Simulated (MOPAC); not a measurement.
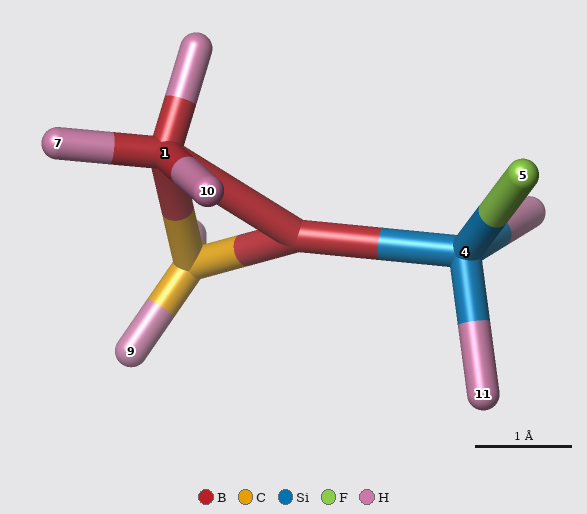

The structure (stick view, seen at a tilt; atoms are numbered from 1 in the order of the input).

## Frequency calculation of CH$_{7}$B$_{2}$FSi (part 1 of 3)

The run: frequency calculation of CH$_{7}$B$_{2}$FSi. Method and program: PM3, closed shell (MOPAC 23.2.5).

The geometry was optimised with PM3.

## The program's output
```
MOPAC v23.2.5
PM3 CALCULATION RESULTS

 *  PM3        - The PM3 Hamiltonian to be used
 *  FORCE      - FORCE CALCULATION SPECIFIED
 *  THREADS=1  - MULTI-THREADING NOT USED
 *  AUX        - OUTPUT AUXILIARY INFORMATION
 *  THERMO     - THERMODYNAMIC QUANTITIES TO BE CALCULATED
FORCE THERMO(200,600,200) PM3 AUX(PRECISION=6) THREADS=1
 job CH7B2FSi

   ATOM   CHEMICAL          X               Y               Z
  NUMBER   SYMBOL      (ANGSTROMS)     (ANGSTROMS)     (ANGSTROMS)

     1       B          0.28960400  *   1.34882900  *   0.45426400  *
     2       C          0.21949900  *  -0.07687600  *   1.37295400  *
     3       B          0.10884800  *  -0.22041500  *  -0.07555800  *
     4      Si         -0.28135600  *  -1.28245100  *  -1.44892700  *
     5       F         -0.29800100  *  -0.62979000  *  -2.91280300  *
     6       H         -0.71264800  *   1.83584700  *   0.13302000  *
     7       H          0.80376400  *   2.17765500  *   1.04544600  *
     8       H         -0.63991900  *  -0.23677900  *   2.03167600  *
     9       H          1.13182500  *  -0.29903200  *   1.93628200  *
    10       H          1.02231200  *   1.18210900  *  -0.49303800  *
    11       H          0.75386300  *  -2.37627000  *  -1.37537900  *
    12       H         -1.62712000  *  -1.87099200  *  -1.11369400  *

          CARTESIAN COORDINATES

    NO.       ATOM           X           Y           Z

     1         B          0.2896      1.3488      0.4543
     2         C          0.2195     -0.0769      1.3730
     3         B          0.1088     -0.2204     -0.0756
     4        Si         -0.2814     -1.2825     -1.4489
     5         F         -0.2980     -0.6298     -2.9128
     6         H         -0.7126      1.8358      0.1330
     7         H          0.8038      2.1777      1.0454
     8         H         -0.6399     -0.2368      2.0317
     9         H          1.1318     -0.2990      1.9363
    10         H          1.0223      1.1821     -0.4930
    11         H          0.7539     -2.3763     -1.3754
    12         H         -1.6271     -1.8710     -1.1137

           Empirical Formula: C H7 B2 Si F  =    12 atoms

      MOLECULAR POINT GROUP   :   C1

      RHF CALCULATION, NO. OF DOUBLY OCCUPIED LEVELS = 14

          HEAT OF FORMATION =     -65.127236 KCALS/MOLE

          CARTESIAN COORDINATE DERIVATIVES

   NUMBER  ATOM         X            Y            Z

     1       B     -0.015051    -0.000007     0.004197
     2       C      0.010084    -0.005982    -0.022552
     3       B      0.003740     0.006323    -0.006409
     4      Si      0.003559    -0.035873    -0.004600
     5       F     -0.005858     0.022156     0.000438
     6       H      0.015182     0.006773     0.000719
     7       H     -0.012419    -0.020002     0.008616
     8       H     -0.008469     0.022269    -0.007936
     9       H      0.016882    -0.010076     0.027817
    10       H     -0.011548     0.002421    -0.005801
    11       H      0.004983     0.011466    -0.009010
    12       H     -0.001086     0.000532     0.014523

 DIPOLE           X         Y         Z       TOTAL
 POINT-CHG.     3.119     3.251    -0.032     4.506
 HYBRID        -0.819    -1.732     0.402     1.958
 SUM            2.300     1.519     0.370     2.781

          GRADIENT NORM =   0.07842

          MOLECULAR WEIGHT =   87.77

          ROTATIONAL CONSTANTS IN CM(-1)

          A =    0.31547389   B =    0.07032335   C =    0.06019017

           PRINCIPAL MOMENTS OF INERTIA IN UNITS OF 10**(-40)*GRAM-CM**2

          A =       88.7324   B =      398.0577   C =      465.0718

          ORIENTATION OF MOLECULE IN FORCE CALCULATION

    NO.       ATOM         X         Y         Z

     1          B      -0.7973   -2.0610    0.1063
     2          C       0.9003   -2.0610    0.1063
     3          B       0.2414   -0.7583    0.1063
     4         Si       0.4063    1.0023   -0.0921
     5          F      -0.9334    1.8820   -0.0708
     6          H      -1.3388   -1.9462   -0.9128
     7          H      -1.1947   -3.0543    0.5015
     8          H       1.4265   -2.4367   -0.7769
     9          H       1.3540   -2.5109    0.9955
    10          H      -1.2002   -1.2553    0.9128
    11          H       1.3220    1.4163    1.0320
    12          H       1.1376    1.1786   -1.3974

    FIRST DERIVATIVES WILL BE USED IN THE CALCULATION OF SECOND DERIVATIVES

          ESTIMATED TIME TO COMPLETE CALCULATION =        0.28 SECONDS

    FOR POINT-GROUP C1   THERE ARE   1 UNIQUE SYMMETRY FUNCTIONS.

 STEP:   1 TIME =     0.00 SECS, INTEGRAL =      0.00 TIME LEFT: 172799.99
 STEP:   2 TIME =     0.00 SECS, INTEGRAL =      0.01 TIME LEFT: 172799.99
 STEP:   3 TIME =     0.00 SECS, INTEGRAL =      0.01 TIME LEFT: 172799.98
 STEP:   4 TIME =     0.00 SECS, INTEGRAL =      0.02 TIME LEFT: 172799.98
 STEP:   5 TIME =     0.00 SECS, INTEGRAL =      0.02 TIME LEFT: 172799.98
 STEP:   6 TIME =     0.00 SECS, INTEGRAL =      0.02 TIME LEFT: 172799.97
 STEP:   7 TIME =     0.00 SECS, INTEGRAL =      0.02 TIME LEFT: 172799.97
 STEP:   8 TIME =     0.00 SECS, INTEGRAL =      0.02 TIME LEFT: 172799.97
 STEP:   9 TIME =     0.00 SECS, INTEGRAL =      0.02 TIME LEFT: 172799.97
 STEP:  10 TIME =     0.00 SECS, INTEGRAL =      0.02 TIME LEFT: 172799.97
 STEP:  11 TIME =     0.00 SECS, INTEGRAL =      0.02 TIME LEFT: 172799.97
 STEP:  12 TIME =     0.00 SECS, INTEGRAL =      0.02 TIME LEFT: 172799.97
 STEP:  13 TIME =     0.00 SECS, INTEGRAL =      0.02 TIME LEFT: 172799.97
 STEP:  14 TIME =     0.00 SECS, INTEGRAL =      0.02 TIME LEFT: 172799.97
 STEP:  15 TIME =     0.00 SECS, INTEGRAL =      0.02 TIME LEFT: 172799.97
 STEP:  16 TIME =     0.00 SECS, INTEGRAL =      0.02 TIME LEFT: 172799.97
 STEP:  17 TIME =     0.00 SECS, INTEGRAL =      0.03 TIME LEFT: 172799.97
 STEP:  18 TIME =     0.00 SECS, INTEGRAL =      0.03 TIME LEFT: 172799.96
 STEP:  19 TIME =     0.00 SECS, INTEGRAL =      0.04 TIME LEFT: 172799.96
 STEP:  20 TIME =     0.00 SECS, INTEGRAL =      0.04 TIME LEFT: 172799.96
 STEP:  21 TIME =     0.00 SECS, INTEGRAL =      0.04 TIME LEFT: 172799.95
 STEP:  22 TIME =     0.00 SECS, INTEGRAL =      0.05 TIME LEFT: 172799.95
 STEP:  23 TIME =     0.00 SECS, INTEGRAL =      0.05 TIME LEFT: 172799.95
 STEP:  24 TIME =     0.00 SECS, INTEGRAL =      0.05 TIME LEFT: 172799.94
 STEP:  25 TIME =     0.00 SECS, INTEGRAL =      0.06 TIME LEFT: 172799.94
 STEP:  26 TIME =     0.00 SECS, INTEGRAL =      0.06 TIME LEFT: 172799.93
 STEP:  27 TIME =     0.00 SECS, INTEGRAL =      0.07 TIME LEFT: 172799.93
 STEP:  28 TIME =     0.00 SECS, INTEGRAL =      0.07 TIME LEFT: 172799.93
 STEP:  29 TIME =     0.00 SECS, INTEGRAL =      0.07 TIME LEFT: 172799.92
 STEP:  30 TIME =     0.00 SECS, INTEGRAL =      0.08 TIME LEFT: 172799.92
 STEP:  31 TIME =     0.00 SECS, INTEGRAL =      0.08 TIME LEFT: 172799.91
 STEP:  32 TIME =     0.00 SECS, INTEGRAL =      0.09 TIME LEFT: 172799.91
 STEP:  33 TIME =     0.00 SECS, INTEGRAL =      0.09 TIME LEFT: 172799.91
 STEP:  34 TIME =     0.00 SECS, INTEGRAL =      0.09 TIME LEFT: 172799.91
 STEP:  35 TIME =     0.00 SECS, INTEGRAL =      0.09 TIME LEFT: 172799.90
 STEP:  36 TIME =     0.00 SECS, INTEGRAL =      0.10 TIME LEFT: 172799.90

(To convert to Hartree/Bohr^2, multiply by (10^(-21) x N x a0^2)/(4.184 x 627.51) =  0.0642)

           FORCE MATRIX IN MILLIDYNES/ANGSTROM

                  B  1       C  2       B  3      Si  4       F  5       H  6
 ------------------------------------------------------------------------------
     B    1   8.357127
     C    2   1.621001  12.430741
     B    3   2.024231   4.799489   8.021234
    Si    4   0.198264   0.304482   1.845879   8.467953
     F    5   0.068426   0.049417   0.344037   5.304673   5.866085
     H    6   3.140541   0.343744   0.179309   0.040750   0.008753   3.715869
     H    7   3.601189   0.408831   0.154998   0.039979   0.007928   0.396944
     H    8   0.371834   4.820914   0.362445   0.013845   0.007123   0.031255
     H    9   0.373843   4.799378   0.354091   0.018866   0.009439   0.068587
     H   10   2.200154   0.448265   0.735340   0.139723   0.020544   0.201616
     H   11   0.058337   0.020613   0.174420   2.022888   0.314777   0.004220
     H   12   0.031520   0.018799   0.166592   2.024957   0.311437   0.004917

                  H  7       H  8       H  9       H 10       H 11       H 12
 ------------------------------------------------------------------------------
     H    7   4.194744
     H    8   0.010108   5.418520
     H    9   0.015091   0.564974   5.410733
     H   10   0.271654   0.084341   0.024381   3.057803
     H   11   0.006989   0.006033   0.004434   0.007795   2.286686
     H   12   0.007538   0.003813   0.003257   0.031885   0.175357   2.281049

          HEAT OF FORMATION =     -65.127236 KCALS/MOLE

          ZERO POINT ENERGY      48.900 KCAL/MOL

           NORMAL COORDINATE ANALYSIS (Total motion = 1 Angstrom)

   Root No.       1         2         3         4         5         6         7         8

                 1 A       2 A       3 A       4 A       5 A       6 A       7 A       8 A

                  66.6     119.0     189.8     230.3     338.3     410.4     462.3     585.3

           1    0.0030    0.0233    0.0041   -0.0050    0.0189    0.0122    0.0020    0.0554
           2   -0.0064   -0.0888    0.0151   -0.0165    0.0036   -0.0934   -0.0073   -0.0057
           3   -0.0475    0.0056   -0.0044   -0.0186   -0.0053    0.0131   -0.0153    0.0164
           4    0.0013    0.0148    0.0149   -0.0172    0.0036   -0.0400   -0.0010   -0.0286
           5    0.0037    0.0274    0.0025    0.0054   -0.0972   -0.0543   -0.0071   -0.0112
           6    0.0561   -0.0098   -0.0078   -0.0261   -0.0017    0.0071    0.0086   -0.0044
           7   -0.0038   -0.0648   -0.0077    0.0065    0.1080   -0.0289    0.0060   -0.0248
           8    0.0015   -0.0092   -0.0069    0.0153   -0.0355   -0.0222    0.0004    0.0214
           9    0.0056    0.0028    0.0446    0.0667    0.0058   -0.0018    0.0739    0.0173
          10   -0.0027   -0.0225   -0.0104    0.0122   -0.0424    0.0352   -0.0035   -0.0027
          11   -0.0028   -0.0146   -0.0122    0.0095    0.0090    0.0737   -0.0008   -0.0080
          12   -0.0319    0.0050    0.0047    0.0107    0.0096   -0.0069   -0.0433   -0.0023
          13    0.0043    0.0392    0.0057   -0.0048   -0.0068   -0.0183    0.0000    0.0011
          14    0.0061    0.0782    0.0126   -0.0161    0.0732   -0.0020    0.0054   -0.0029
          15    0.0497   -0.0082   -0.0146   -0.0139   -0.0106   -0.0004    0.0184    0.0003
          16    0.0662    0.0057   -0.0017   -0.0257    0.0355    0.0191   -0.0275    0.2272
          17   -0.0281   -0.1734    0.1918   -0.1308   -0.0392    0.0450    0.0314    0.0831
          18   -0.0832    0.0071    0.0140   -0.0129   -0.0164    0.0172    0.0087   -0.0837
          19   -0.0176    0.0900    0.0000    0.0107   -0.0535   -0.0232   -0.0126   -0.1616
          20   -0.0003   -0.0931   -0.0490    0.0230    0.0570   -0.1287    0.0017    0.0778
          21   -0.0527    0.0629   -0.1745    0.1033    0.0622   -0.1168   -0.0076   -0.0130
          22    0.0578    0.0361    0.0109   -0.0079   -0.0231   -0.0295    0.0418   -0.1156
          23   -0.0044    0.0707    0.0424    0.0939   -0.1375   -0.0726    0.1322   -0.0182
          24    0.0934   -0.0158   -0.0267   -0.0598   -0.0015    0.0210   -0.0277   -0.0565
          25   -0.0496    0.0552    0.0108   -0.0125   -0.0211   -0.0169   -0.0367    0.1301
          26    0.0185    0.0542   -0.0416   -0.0754   -0.1308   -0.0132   -0.1446    0.0679
          27    0.0899   -0.0165   -0.0291   -0.0691   -0.0047    0.0183   -0.0449   -0.0472
          28   -0.0531   -0.0298    0.0424   -0.0287    0.0394    0.0495    0.0484   -0.0149
          29    0.0071   -0.0721   -0.1065    0.0602    0.0656   -0.1423    0.0167    0.0701
          30   -0.0873   -0.0278    0.1289   -0.0863   -0.0594    0.0886    0.0201   -0.0647
          31    0.0930   -0.0078    0.0425    0.0603   -0.0162    0.0221   -0.1230   -0.0054
          32    0.0398   -0.0766    0.0609    0.1148    0.0601    0.1016   -0.1201   -0.0334
          33   -0.1266    0.0173   -0.0670   -0.0715   -0.0288   -0.0136    0.1128    0.0103
          34   -0.1103    0.0068   -0.0598   -0.0556   -0.0571   -0.0004    0.1325    0.0068
          35   -0.0630   -0.0527   -0.1141   -0.0990   -0.0045    0.0811    0.1618   -0.0059
          36   -0.1009    0.0155   -0.0396   -0.0438   -0.0048   -0.0221    0.0670    0.0046

   Root No.       9        10        11        12        13        14        15        16

                 9 A      10 A      11 A      12 A      13 A      14 A      15 A      16 A

                 672.1     697.3     747.7     755.1     761.5     801.6     856.1     921.7

           1    0.0510   -0.0084   -0.0050    0.0043   -0.0419    0.0529    0.0007   -0.0123
           2   -0.0118    0.0072    0.0036   -0.0058   -0.0148    0.0787    0.0047    0.0073
           3   -0.0172    0.0069   -0.0046    0.0008   -0.0047   -0.0248   -0.0016   -0.0392
           4   -0.0320    0.0393    0.0070   -0.0270    0.0424    0.0088    0.0053   -0.0024
           5   -0.0077   -0.0143    0.0012    0.0115    0.0041   -0.0413   -0.0049   -0.0015
           6   -0.0170    0.0228   -0.0183    0.0129   -0.0348   -0.0062   -0.0006    0.0237
           7   -0.0147   -0.0472   -0.0182    0.0269   -0.0047   -0.0718   -0.0054    0.0145
           8    0.0275   -0.0410   -0.0119    0.0232   -0.0276   -0.0232   -0.0033    0.0026
           9   -0.0083   -0.0342    0.0210    0.0071    0.0466    0.0294    0.0026   -0.0005
          10   -0.0033    0.0059   -0.0037   -0.0050    0.0047    0.0109   -0.0048   -0.0044
          11   -0.0096    0.0045   -0.0230   -0.0109    0.0103    0.0065    0.0019    0.0035
          12    0.0074    0.0102   -0.0033    0.0129    0.0004   -0.0018    0.0002    0.0002
          13    0.0014   -0.0039    0.0126    0.0074   -0.0061   -0.0117   -0.0329    0.0065
          14   -0.0016    0.0036    0.0037   -0.0037    0.0014    0.0046    0.0091   -0.0045
          15   -0.0037   -0.0069    0.0047   -0.0193   -0.0069   -0.0026    0.0012   -0.0003
          16   -0.0757    0.0229   -0.0048    0.0003    0.0027   -0.0173   -0.0002   -0.0616
          17    0.0512    0.0416   -0.0104   -0.0202    0.0572   -0.1247   -0.0068   -0.1677
          18    0.0587   -0.0088   -0.0066    0.0014   -0.0184   -0.0046   -0.0017   -0.0260
          19   -0.0580   -0.1089   -0.0065    0.0766   -0.1107    0.1800    0.0037   -0.1611
          20    0.0702    0.0751    0.0107   -0.0621    0.0390    0.0439    0.0063    0.0829
          21    0.0795    0.0607    0.0121   -0.0606    0.0396    0.0564    0.0074    0.0354
          22    0.1538    0.0733    0.0112   -0.0718    0.0804   -0.0454    0.0013   -0.0563
          23    0.0169    0.1718   -0.0807    0.0228   -0.1220   -0.1450   -0.0144    0.0466
          24    0.0886   -0.0413    0.0233   -0.0216    0.0503    0.0083    0.0013   -0.0320
          25   -0.1517    0.0382    0.0173    0.0006    0.0191   -0.0049    0.0007    0.1619
          26    0.0290   -0.1602    0.1099   -0.0212    0.1612   -0.0241   -0.0084    0.0907
          27    0.0704   -0.0586    0.0351   -0.0190    0.0628    0.0112    0.0000   -0.0178
          28    0.1893    0.0250   -0.0160   -0.0247    0.0069   -0.0536   -0.0034    0.1191
          29    0.0594    0.0788   -0.0021   -0.0378    0.0571   -0.0725   -0.0043   -0.1426
          30    0.0692   -0.0123    0.0010   -0.0028   -0.0276    0.0572    0.0035    0.1847
          31    0.0300    0.0554   -0.0477    0.1709    0.0522    0.0066    0.3565    0.0046
          32   -0.0150    0.0337    0.3586   -0.1443   -0.1440   -0.0743   -0.1081   -0.0091
          33   -0.0192   -0.0481   -0.0978   -0.0867    0.0144    0.0284   -0.2582   -0.0016
          34   -0.0301   -0.0691    0.0781   -0.1672   -0.0736   -0.0531    0.3832    0.0001
          35    0.0085    0.0982    0.2594    0.3132    0.0470    0.0243   -0.0457   -0.0021
          36   -0.0085   -0.0240    0.0786   -0.0452   -0.0377   -0.0330    0.2147    0.0013

   Root No.      17        18        19        20        21        22        23        24

                17 A      18 A      19 A      20 A      21 A      22 A      23 A      24 A

                 928.0     977.0    1036.7    1049.6    1091.1    1298.9    1409.1    1969.1
```

Cost: the MOPAC run behind this (12 atoms in its input) took 0.18 s of wall time on one thread of Arm Neoverse V2. Command: `mopac ch7b2fsi.mop`. The host was shared with other jobs, which can slow a run.
